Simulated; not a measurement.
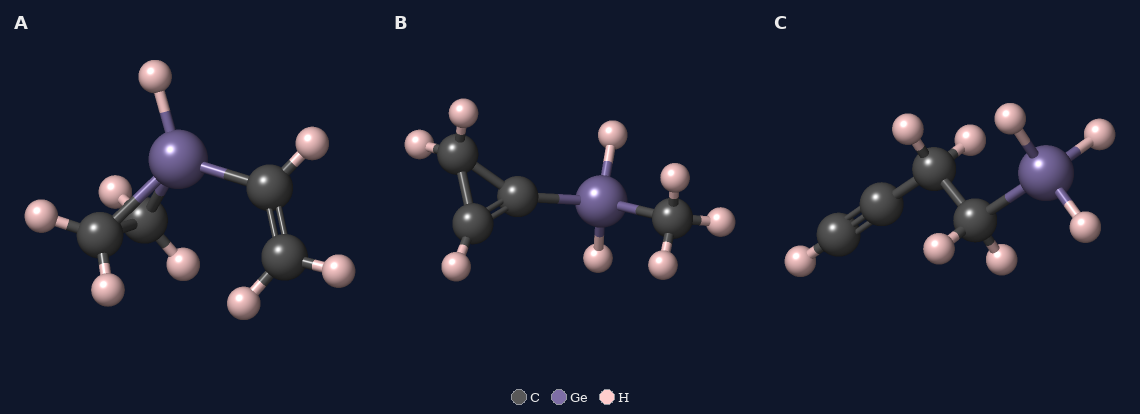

Simulated data, not a measurement (program: the program).

Q: Match each picture to its SMILES.
(1) C=[CH][GeH]1[CH2][CH2]1
(2) C#CC[CH2][GeH3]
(3) [CH3][GeH2][C]1=CC1

A: A is (1), B is (3), C is (2).

Timing: 3 timed runs behind this (inputs of 13 atoms) needed 9 to 44 s of wall time each, on 2 threads of AMD EPYC 7R13, plus one NVIDIA H100 GPU for one of the runs. The hosts and some GPUs were shared, and the program was a development build.
